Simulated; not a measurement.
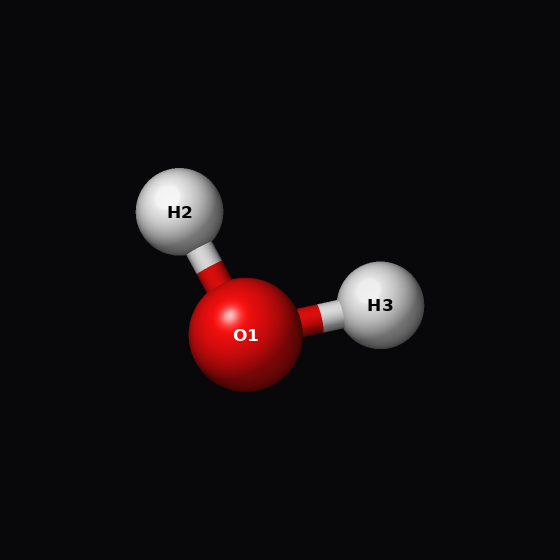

The atoms are numbered. Computed geometry: PBE0-D4/def2-TZVP optimisation.

Which atoms are bonded, and how long are the bonds?

```json
{"bond": "O1–H2", "length (Å)": "0.960"}
{"bond": "O1–H3", "length (Å)": "0.960"}
```

Time and hardware: the PBE0-D4/def2-TZVP relaxation behind this (3 atoms in its input) took 0.65 s on 4 threads of Arm Neoverse V1. The host was shared with other jobs. The program was a development build.
